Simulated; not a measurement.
# GaH5O3: what the fields show

The calculation's input:

```
crystal:
  periodic: [false, false, false]
  atoms:
    - {symbol: Ga, position_ang: [-0.402952, -0.073999, 0.540784]}
    - {symbol: O, position_ang: [0.384304, 1.069496, -1.110602]}
    - {symbol: O, position_ang: [1.366469, -0.484551, 0.729536]}
    - {symbol: O, position_ang: [-1.268011, -1.466269, -0.192174]}
    - {symbol: H, position_ang: [0.415339, 2.022600, -0.980713]}
    - {symbol: H, position_ang: [-1.073646, 1.041349, 1.396848]}
    - {symbol: H, position_ang: [1.263774, 0.715307, -0.873465]}
    - {symbol: H, position_ang: [1.537981, -1.425614, 0.658354]}
    - {symbol: H, position_ang: [-2.223255, -1.398419, -0.168669]}
basis:
  gaussian: {orbitals: def2-TZVPP}
hamiltonian: {xc: pbe0, dispersion: d4}
output: {orbitals: {seedname: orbitals}}
```

Launched as:

```sh
dft run in.yaml --threads 4 --pin off --events-out ev --progress --plain --max-ram 9574MiB
```

The product side of a reaction path; geometry: PBE0-D4/def2-TZVP.

Computed with RKS PBE0-D4/def2-TZVPP.

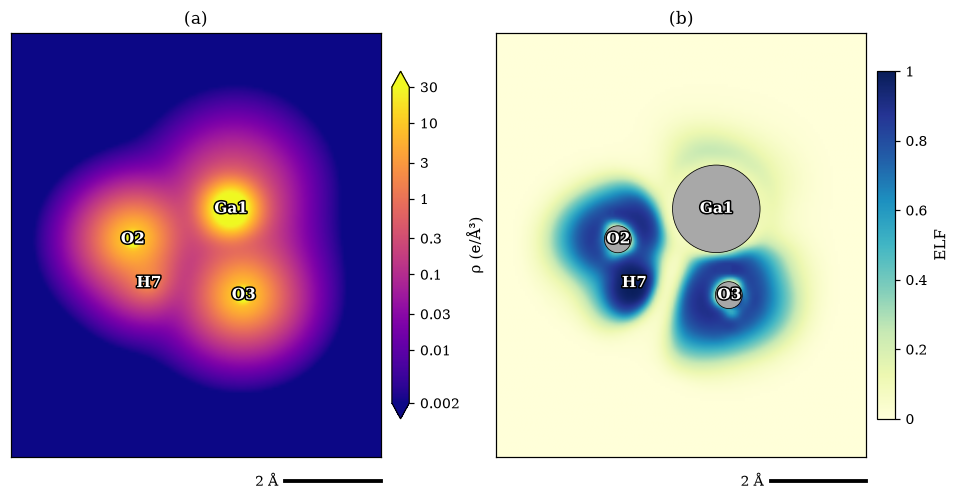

Figure 1. (a) electron density; (b) electron localisation function on the plane of atoms O2, Ga1 and O3. Grey discs cover the atomic cores in the ELF map.

Describe what can be read from this map.

Atoms in the plane: Ga, O and H. O–H (0.98 Å): ρ is about 3.8 e/Å³ halfway; the ELF climbs to about 1 towards the hydrogen, as it does in any bond to H (an ordinary covalent bond to hydrogen). The ELF also peaks beside O3, away from the bonds: lone-pair regions.

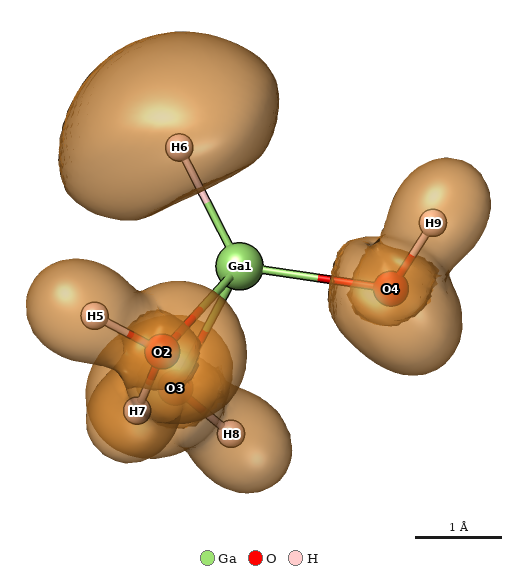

Figure 2. Isosurface of the ELF at 0.75 (orange), seen at an oblique angle. Only the valence region is drawn (cores and ρ < 0.01 e/Å³ removed).

Where are the electrons localised?

At this value the surface marks out one region around a hydrogen nucleus and three joined regions spread over several atoms (H, O), in which their bonds and any lone pairs are merged. Along the contacts the grid gives the following. Ga–O (1.80 Å): the ELF peaks at about 0.85 in the valence shell of O, 0.6 Å from its nucleus, and is about 0.25 at the midpoint. O–H (0.96 Å): the ELF climbs to about 1 towards the hydrogen (an ordinary covalent bond to hydrogen).

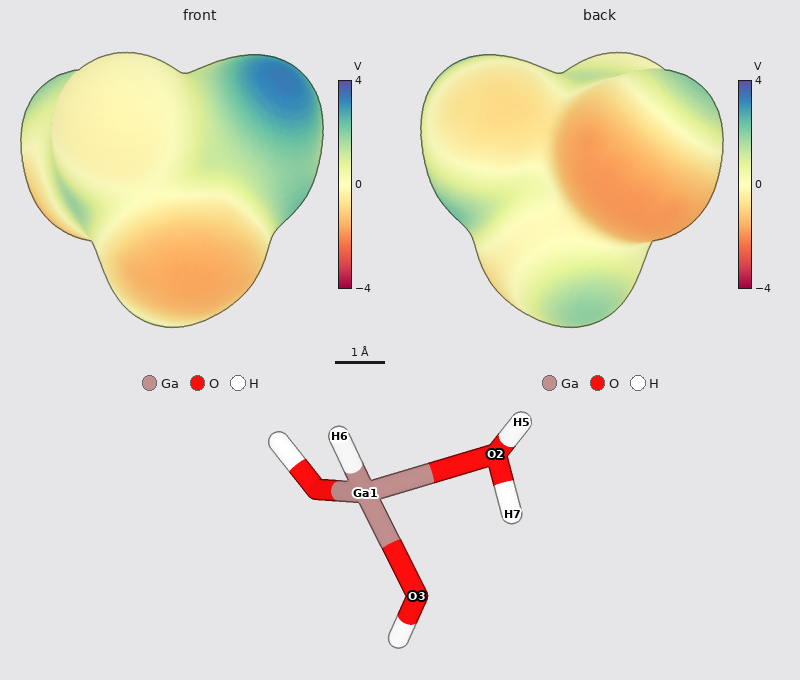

Figure 3. The electrostatic potential painted on the density surface at 0.002 e/bohr³, seen from the front and from behind; the colour scale runs from red (negative) to blue (positive). The bare structure is drawn below in the same view.

Which sites attract a positive test charge, and which a negative one?

A positive charge is drawn to the negative regions and a negative charge to the positive ones. The most negative region (about −1.9 V) lies over O4, the most positive (about +3.3 V) over H5. O4 is a likely acceptor of a hydrogen bond.

Time and hardware: the PBE0-D4/def2-TZVPP run behind this (9 atoms in its input) took 1.8 s (wall time) on 4 threads of Arm Neoverse V2. The host was shared, and the program was a development build.
